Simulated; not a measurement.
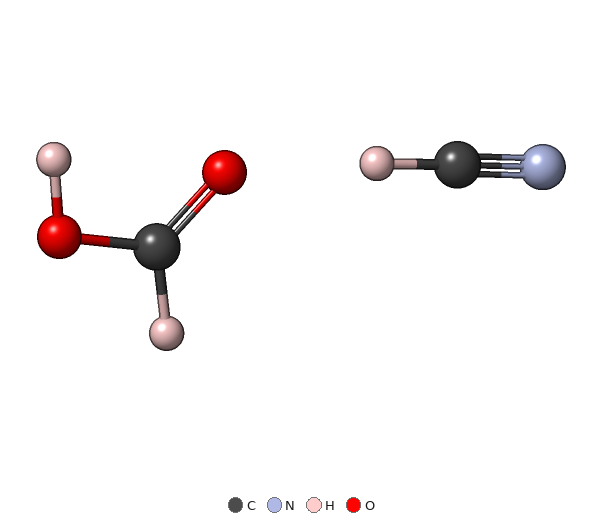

Harmonic vibrations computed with RKS PBE0-D4/def2-TZVP at a stationary point of the same level.

How many imaginary frequencies does it have?

Answer. A minimum: no imaginary frequency, and the lowest mode lies at 25 cm⁻¹.

List the wavenumbers.

Answer. 18 modes: 25, 34, 122, 141, 144, 646, 705, 880, 882, 1071, 1171, 1335, 1408, 1831, 2208, 3082, 3323, 3758 cm⁻¹.

The PBE0-D4/def2-TZVP vibrational analysis behind this (8 atoms in its input) took 20 s of wall time on 4 threads of AMD EPYC 9R45. The host was shared, so the time is rough. The program was a development build.
